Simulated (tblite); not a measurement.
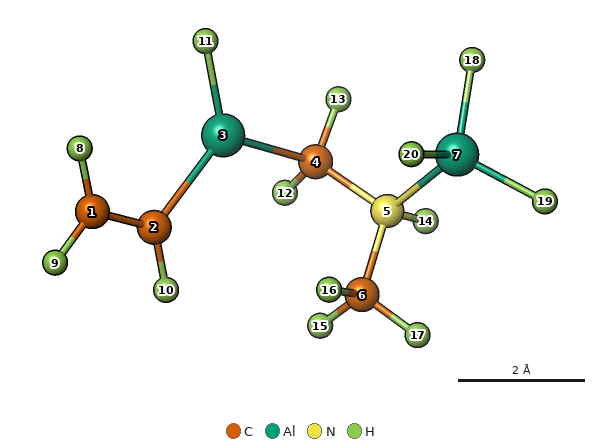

The structure as given in the input (ball-and-stick view, seen at a tilt; atoms are numbered from 1 in the order of the input). Sticks mark near contacts.

Geometry relaxation of C₄H₁₃Al₂N

- system: C₄H₁₃Al₂N, SMILES C=[CH][AlH][CH2][N@H+](C)[AlH3-]
- method: GFN2-xTB geometry optimisation, gas phase (tblite 0.8.0)

Input file
```
{"job": {"xc": "GFN2-xTB", "basis": "xTB", "kind": "relax"}, "charge": 0, "multiplicity": 1}
C      3.490800     1.006200     0.825500
C      2.452200     0.550100     0.102400
Al     1.132400    -0.680800     0.903000
C     -0.419100    -1.366500    -0.234100
N     -1.421100    -0.392300    -0.680200
C     -0.831100     0.659700    -1.529300
Al    -2.493000     0.364100     0.737500
H      3.618900     0.731300     1.870800
H      4.207200     1.676700     0.370500
H      2.340100     0.838100    -0.921900
H      1.292000    -1.178700     2.404200
H      0.033800    -1.888700    -1.099900
H     -0.925200    -2.161400     0.386500
H     -2.094200    -0.913800    -1.292600
H     -0.187900     0.224700    -2.317100
H     -0.219200     1.365500    -0.908500
H     -1.625100     1.247900    -2.029100
H     -2.941100    -0.808100     1.739400
H     -3.787600     1.063600     0.125200
H     -1.628000     1.446000     1.544800
```

The first line tells a small driver script what to run in tblite; the rest is the geometry in Å.

Launched with:
```bash
OMP_NUM_THREADS=1 python <driver script> task.json out
```

What the program printed
```
step      E/eV     max force
  0    -549.45826    2.287
  1    -549.61324    1.591
  2    -549.72456    0.797
  3    -549.77261    0.583
  4    -549.80026    0.400
  5    -549.81906    0.322
  6    -549.83247    0.354
  7    -549.84730    0.327
  8    -549.86264    0.309
  9    -549.87929    0.279
 10    -549.89577    0.325
 11    -549.91253    0.338
 12    -549.92910    0.333
 13    -549.94443    0.307
 14    -549.95676    0.265
 15    -549.96558    0.222
 16    -549.97308    0.266
 17    -549.98147    0.251
 18    -549.99322    0.277
 19    -550.01214    0.416
 20    -550.03897    0.534
 21    -550.06814    0.520
 22    -550.09531    0.393
 23    -550.11124    0.303
 24    -550.12190    0.290
 25    -550.13180    0.316
 26    -550.14135    0.297
 27    -550.14931    0.195
 28    -550.15504    0.190
 29    -550.15860    0.119
 30    -550.16108    0.141
 31    -550.16378    0.143
 32    -550.16824    0.215
 33    -550.17394    0.236
 34    -550.18059    0.266
 35    -550.18729    0.270
 36    -550.19235    0.172
 37    -550.19583    0.133
 38    -550.19867    0.110
 39    -550.20164    0.153
 40    -550.20522    0.155
 41    -550.20910    0.145
 42    -550.21254    0.131
 43    -550.21519    0.117
 44    -550.21741    0.107
 45    -550.21964    0.137
 46    -550.22177    0.113
 47    -550.22366    0.119
 48    -550.22565    0.108
 49    -550.22821    0.144
 50    -550.23113    0.161
 51    -550.23372    0.116
 52    -550.23578    0.110
 53    -550.23780    0.125
 54    -550.24048    0.166
 55    -550.24383    0.182
 56    -550.24723    0.145
 57    -550.25043    0.138
 58    -550.25403    0.191
 59    -550.25837    0.235
 60    -550.26252    0.178
 61    -550.26556    0.132
 62    -550.26810    0.133
 63    -550.27096    0.183
 64    -550.27442    0.205
 65    -550.27783    0.137
 66    -550.28096    0.141
 67    -550.28373    0.161
 68    -550.28686    0.179
 69    -550.29003    0.146
 70    -550.29269    0.105
 71    -550.29449    0.107
 72    -550.29591    0.086
 73    -550.29730    0.092
 74    -550.29895    0.109
 75    -550.30081    0.107
 76    -550.30263    0.123
 77    -550.30423    0.112
 78    -550.30577    0.102
 79    -550.30739    0.110
 80    -550.30920    0.112
 81    -550.31096    0.097
 82    -550.31240    0.084
 83    -550.31360    0.081
 84    -550.31469    0.074
 85    -550.31566    0.068
 86    -550.31645    0.059
 87    -550.31718    0.061
 88    -550.31807    0.076
 89    -550.31933    0.093
 90    -550.32092    0.115
 91    -550.32256    0.116
 92    -550.32398    0.121
 93    -550.32518    0.100
 94    -550.32631    0.098
 95    -550.32760    0.122
 96    -550.32901    0.120
 97    -550.33005    0.079
 98    -550.33064    0.049
 99    -550.33105    0.054
100    -550.33150    0.055
101    -550.33207    0.056
102    -550.33274    0.057
103    -550.33337    0.050
104    -550.33387    0.049
105    -550.33425    0.046
106    -550.33460    0.051
107    -550.33492    0.041
108    -550.33521    0.039
109    -550.33521    0.039
110    -550.33534    0.036
111    -550.33573    0.040
112    -550.33586    0.041
113    -550.33616    0.037
114    -550.33637    0.044
115    -550.33665    0.038
116    -550.33691    0.039
117    -550.33716    0.042
118    -550.33738    0.041
119    -550.33759    0.031
120    -550.33785    0.042
121    -550.33815    0.048
122    -550.33848    0.040
123    -550.33882    0.046
124    -550.33916    0.045
125    -550.33945    0.054
126    -550.33969    0.041
127    -550.33987    0.036
128    -550.34003    0.031
129    -550.34017    0.029
130    -550.34027    0.023
131    -550.34033    0.017
132    -550.34039    0.020
133    -550.34045    0.025
134    -550.34054    0.031
135    -550.34064    0.023
136    -550.34072    0.018
137    -550.34078    0.017
138    -550.34085    0.022
139    -550.34092    0.023
140    -550.34100    0.021
141    -550.34108    0.021
142    -550.34114    0.018
143    -550.34121    0.020
144    -550.34129    0.028
145    -550.34139    0.033
146    -550.34147    0.030
147    -550.34153    0.022
148    -550.34160    0.018
149    -550.34169    0.025
150    -550.34181    0.030
151    -550.34192    0.025
152    -550.34201    0.019
153    -550.34211    0.024
154    -550.34222    0.029
155    -550.34233    0.026
156    -550.34242    0.020
157    -550.34251    0.018
158    -550.34261    0.029
159    -550.34273    0.034
160    -550.34283    0.027
161    -550.34291    0.016
162    -550.34297    0.019
163    -550.34303    0.023
164    -550.34309    0.020
165    -550.34316    0.021
166    -550.34321    0.018
167    -550.34327    0.021
168    -550.34333    0.022
169    -550.34339    0.017
170    -550.34344    0.017
171    -550.34349    0.016
172    -550.34354    0.021
173    -550.34359    0.018
174    -550.34362    0.009
175    -550.34364    0.008
176    -550.34365    0.010
177    -550.34367    0.011
178    -550.34368    0.008
179    -550.34369    0.009
180    -550.34370    0.006
181    -550.34371    0.005
182    -550.34372    0.005
183    -550.34372    0.006
184    -550.34373    0.006
185    -550.34373    0.005
186    -550.34373    0.004
```

Trajectory as extended XYZ (Å, eV, eV/Å), 5 of the 12 frames kept, from step=0 to step=186
```
20
Properties=species:S:1:pos:R:3:forces:R:3 step=0 energy=-549.45826
C     3.4908    1.0062    0.8255   -0.5990  -0.1320  -0.5790
C     2.4522    0.5501    0.1024    0.2530  -0.4020   1.1990
Al    1.1324   -0.6808    0.9030   -0.2850   0.2640   0.6370
C    -0.4191   -1.3665   -0.2341    0.4170  -0.3670   0.7230
N    -1.4211   -0.3923   -0.6802   -0.0550  -0.4070  -1.3920
C    -0.8311    0.6597   -1.5293    0.1950   0.3280  -0.0060
Al   -2.4930    0.3641    0.7375   -1.2520   0.6950   1.7830
H     3.6189    0.7313    1.8708    0.0200   0.0890  -0.3200
H     4.2072    1.6767    0.3705    0.1920   0.0370   0.2780
H     2.3401    0.8381   -0.9219    0.2320   0.3960  -0.6860
H     1.2920   -1.1787    2.4042   -0.0530   0.0450  -0.5210
H     0.0338   -1.8887   -1.0999   -0.2610  -0.0930  -0.1520
H    -0.9252   -2.1614    0.3865    0.1150   0.4830  -0.4330
H    -2.0942   -0.9138   -1.2926    0.3130   0.4410   0.4240
H    -0.1879    0.2247   -2.3171   -0.1460   0.0950   0.2930
H    -0.2192    1.3655   -0.9085   -0.4900  -0.6400  -0.2980
H    -1.6251    1.2479   -2.0291    0.2490  -0.2630   0.3870
H    -2.9411   -0.8081    1.7394    0.3410  -0.1300  -0.4690
H    -3.7876    1.0636    0.1252    0.3720  -0.2110  -0.4590
H    -1.6280    1.4460    1.5448    0.4390  -0.2270  -0.4090
20
Properties=species:S:1:pos:R:3:forces:R:3 step=50 energy=-550.23113
C     3.2734    0.9694    0.8785    0.0010   0.0100  -0.0140
C     2.2216    0.7192    0.0949    0.0520  -0.0120   0.0060
Al    0.7602   -0.2761    0.9940   -0.0170   0.0500  -0.0490
C    -0.4371   -1.3743   -0.2625   -0.0150  -0.0090  -0.0620
N    -1.5052   -0.5015   -0.8082    0.1210   0.0130  -0.1060
C    -0.9378    0.5753   -1.6139    0.0100   0.0360   0.0030
Al   -2.1591    0.3186    0.8774    0.0440   0.0010   0.0480
H     3.2689    0.6636    1.9198   -0.0170   0.0180  -0.0470
H     4.1733    1.4775    0.5498   -0.0130  -0.0210   0.0260
H     2.3072    1.0499   -0.9460    0.0180   0.0070   0.0830
H     0.9423   -0.8086    2.4340   -0.0230  -0.0390   0.0240
H     0.0571   -1.9018   -1.0983    0.0020   0.0360   0.0010
H    -0.9429   -2.1688    0.3094   -0.0180  -0.0410   0.0190
H    -2.1360   -1.0523   -1.3932   -0.0050   0.0380  -0.0080
H    -0.3127    0.2016   -2.4352   -0.1310  -0.0090   0.0860
H    -0.3117    1.1905   -0.9544   -0.0240  -0.0290   0.0110
H    -1.7396    1.2050   -2.0071    0.0410  -0.0620  -0.0360
H    -2.6388   -0.9139    1.6941    0.0300   0.0130   0.1020
H    -3.1827    1.3814    0.3855    0.0070   0.0030  -0.0100
H    -0.7056    1.0287    1.3782   -0.0630  -0.0030  -0.0770
20
Properties=species:S:1:pos:R:3:forces:R:3 step=101 energy=-550.33207
C     3.3131    0.8982    1.0805    0.0060  -0.0210   0.0000
C     2.3374    0.6779    0.1954    0.0120   0.0200  -0.0010
Al    0.7063   -0.1750    0.9377    0.0110  -0.0210   0.0490
C    -0.4463   -1.3074   -0.3630   -0.0120  -0.0040  -0.0520
N    -1.5743   -0.4746   -0.8464    0.0330   0.0050  -0.0340
C    -1.0904    0.5362   -1.7806    0.0060   0.0190  -0.0010
Al   -2.0030    0.3154    0.9537    0.0220  -0.0330   0.0280
H     3.2015    0.5913    2.1141   -0.0290  -0.0010  -0.0040
H     4.2591    1.3721    0.8429   -0.0170  -0.0110   0.0040
H     2.5400    1.0176   -0.8247   -0.0040  -0.0110  -0.0050
H     0.6481   -0.6435    2.4184    0.0070   0.0160  -0.0230
H     0.0676   -1.7496   -1.2352    0.0150   0.0080  -0.0090
H    -0.8868   -2.1669    0.1690    0.0190   0.0170   0.0090
H    -2.2610   -1.0486   -1.3401    0.0010  -0.0240   0.0380
H    -0.6355    0.0843   -2.6695   -0.0340   0.0010   0.0450
H    -0.3314    1.1335   -1.2650   -0.0070   0.0050  -0.0020
H    -1.9102    1.1889   -2.0854    0.0050  -0.0060   0.0150
H    -1.9792   -0.8393    2.0070    0.0030   0.0330  -0.0120
H    -3.3264    1.0768    0.6554   -0.0160   0.0210  -0.0260
H    -0.6336    1.2959    1.0328   -0.0210  -0.0120  -0.0180
20
Properties=species:S:1:pos:R:3:forces:R:3 step=135 energy=-550.34064
C     3.2967    0.8642    1.1035   -0.0040  -0.0010   0.0050
C     2.3598    0.6815    0.1699    0.0060   0.0050  -0.0060
Al    0.7221   -0.1472    0.9171    0.0150   0.0090   0.0140
C    -0.4040   -1.2987   -0.3795   -0.0100  -0.0020  -0.0120
N    -1.5668   -0.5016   -0.8326   -0.0130   0.0180   0.0070
C    -1.1440    0.5361   -1.7659   -0.0020  -0.0020  -0.0060
Al   -1.9956    0.3311    0.9404    0.0070  -0.0060   0.0070
H     3.1038    0.5702    2.1299    0.0100   0.0040   0.0100
H     4.2736    1.2965    0.9210   -0.0050  -0.0100   0.0090
H     2.6205    0.9976   -0.8424    0.0040   0.0010  -0.0080
H     0.6733   -0.5823    2.4070   -0.0020   0.0030  -0.0120
H     0.1074   -1.7174   -1.2641    0.0180  -0.0070  -0.0070
H    -0.8025   -2.1737    0.1595   -0.0060  -0.0010  -0.0040
H    -2.2488   -1.0954   -1.3086    0.0080  -0.0040   0.0100
H    -0.7339    0.1104   -2.6868   -0.0090   0.0020   0.0000
H    -0.3653    1.1318   -1.2775   -0.0140  -0.0100  -0.0050
H    -1.9881    1.1853   -2.0069    0.0100  -0.0060  -0.0010
H    -1.9593   -0.7987    2.0151   -0.0040  -0.0010  -0.0040
H    -3.3195    1.0789    0.5939   -0.0010   0.0040   0.0080
H    -0.6347    1.3149    1.0039   -0.0060   0.0040  -0.0040
20
Properties=species:S:1:pos:R:3:forces:R:3 step=186 energy=-550.34373
C     3.3139    0.8370    1.1668    0.0000  -0.0010   0.0000
C     2.4248    0.6827    0.1824   -0.0020   0.0010   0.0010
Al    0.7473   -0.1047    0.8828    0.0010  -0.0020   0.0000
C    -0.3797   -1.2669   -0.4081    0.0010   0.0020   0.0000
N    -1.5826   -0.5107   -0.8278   -0.0010   0.0010   0.0020
C    -1.2308    0.5189   -1.7979   -0.0010   0.0000  -0.0010
Al   -1.9715    0.3403    0.9451   -0.0010  -0.0020   0.0000
H     3.0528    0.5588    2.1833    0.0000   0.0000   0.0020
H     4.3155    1.2300    1.0399    0.0020   0.0020  -0.0010
H     2.7500    0.9798   -0.8162    0.0000  -0.0010   0.0000
H     0.6696   -0.5233    2.3773    0.0000  -0.0010   0.0000
H     0.1242   -1.6658   -1.3067    0.0010  -0.0020   0.0020
H    -0.7344   -2.1573    0.1367    0.0030   0.0010  -0.0020
H    -2.2645   -1.1352   -1.2618   -0.0010   0.0010   0.0000
H    -0.8656    0.0878   -2.7349    0.0020  -0.0020   0.0000
H    -0.4379    1.1348   -1.3616   -0.0010   0.0010   0.0000
H    -2.0979    1.1502   -2.0007   -0.0020   0.0010   0.0000
H    -1.9112   -0.7931    2.0135    0.0000  -0.0010   0.0010
H    -3.3089    1.0794    0.6323    0.0000   0.0030  -0.0020
H    -0.6183    1.3408    0.9523    0.0000   0.0010  -0.0010
```

Key numbers

```json
{"quantity": "outcome", "value": "converged"}
{"quantity": "total energy", "value": "−550.3437 eV"}
{"quantity": "hardware", "value": "1 CPU thread, shared host"}
{"quantity": "wall time", "value": "1.6 s"}
{"quantity": "peak memory", "value": "0.2 GiB"}
```

Hardware: one thread of Arm Neoverse V1. The machine was shared with other jobs.
